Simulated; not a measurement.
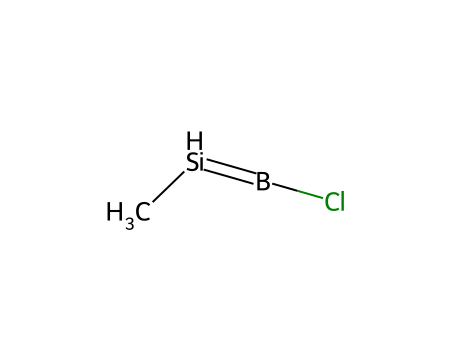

Computed geometry: PBE0-D4/def2-TZVP optimisation. No frequency run is at hand to confirm it as a minimum. Level of theory: RKS PBE0-D4/def2-TZVPP.

Question: Estimate the dispersion correction.

Answer: −14.9 kJ/mol.

Question: Estimate the HOMO energy (Kohn–Sham orbital).

Answer: −5.44 eV.

Question: Give the HOMO–LUMO gap at this level.

Answer: 3.12 eV.

The PBE0-D4/def2-TZVPP run behind this (8 atoms in its input) took 1.9 s (wall time) on 2 threads of Intel Xeon 6975P-C. The host was shared, so the time is rough. The program was a development build.
